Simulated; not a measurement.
# Phonon branches of PbS

A single layer of PbS with a square cell, 2.8 Å from its lowest to its highest nuclei, with a = 4.168 Å in the plane. Frequencies computed with PBEsol by density-functional perturbation theory on 4 × 4 × 1 wavevectors (a plane-wave cutoff of 420 eV and 8 × 8 × 1 k-points). The density of states beside it is slightly smoothed.

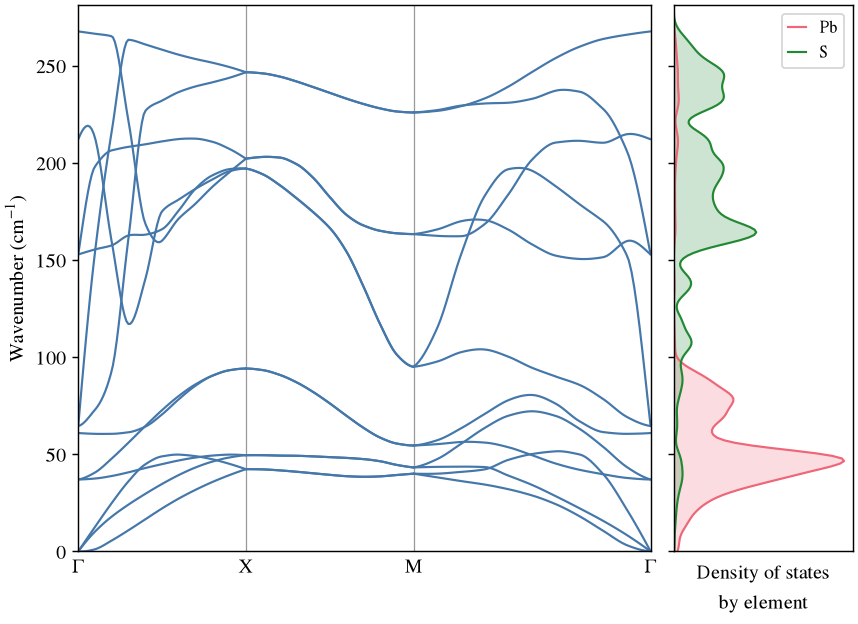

**What is the highest frequency on the path, in cm⁻¹ and in meV?** 268 cm⁻¹, which is 33.2 meV.

**How many atoms does the primitive cell hold, judging by the number of branches?** Four: there are 12 branches, three for each atom.

In the lowest 30 % of the frequency range Pb has 94 % of the density of states, in the highest quarter S has 91 %.

Cost of the run (DFPT phonons, PBEsol, PbS, 4 atoms, k-mesh 8×8×1, cutoff 420 eV, q-mesh 4×4×1): 13 min of wall time on 8 threads of Arm Neoverse N1, shared host.
